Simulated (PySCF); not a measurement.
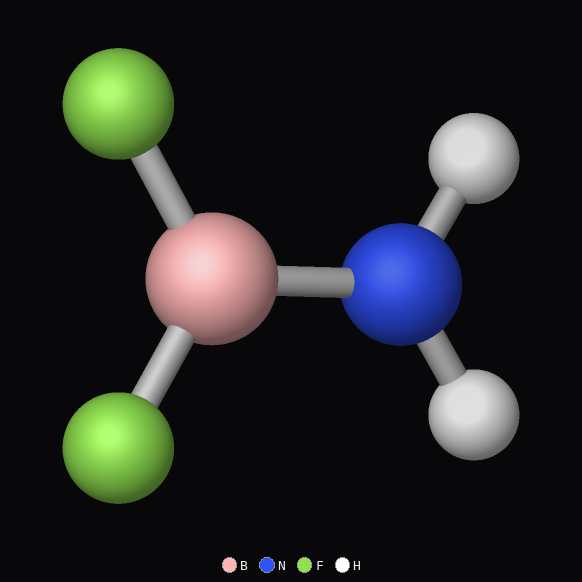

The computed structure is the end point of a PBE0-D4/def2-TZVP optimisation. No frequency run is at hand to confirm it as a minimum. Level of theory: RHF-CCSD(T), frozen core/def2-TZVPP, density fitting (PySCF 2.14.0).

**Estimate the T1 diagnostic.**

0.011.

Time and hardware: a run of the CCSD(T)/def2-TZVPP calculation behind this (6 atoms in its input) took 2.1 min on 4 threads of Arm Neoverse V1. The host was shared with other jobs.
